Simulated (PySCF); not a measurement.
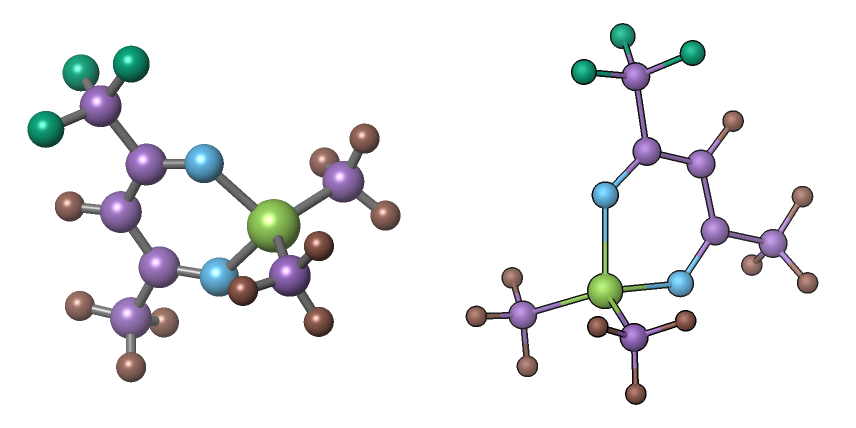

Two views of one molecule. Colours: aluminium green, carbon purple, hydrogen brown, oxygen blue, fluorine teal.

The computed structure is the end point of a PBE0-D3(BJ)/def2-SVP optimisation. No frequency run is at hand to confirm it as a minimum.

Question: What is the molecular formula?

Answer: C7H10AlF3O2, 23 atoms: 7 carbon, 10 hydrogen, 1 aluminium, 3 fluorine and 2 oxygen.

Question: How many bonds of each kind are drawn?

Answer: 10 C–H, 4 C–C, 3 C–F, 2 C–Al, 2 C–O, 2 Al–O. Sticks follow a distance rule.

Time and hardware: a run of the PBE0-D3(BJ)/def2-SVP geometry optimisation behind this needed 3.2 min (wall time) on 2 threads of Intel Xeon Platinum 8488C. Shared host.
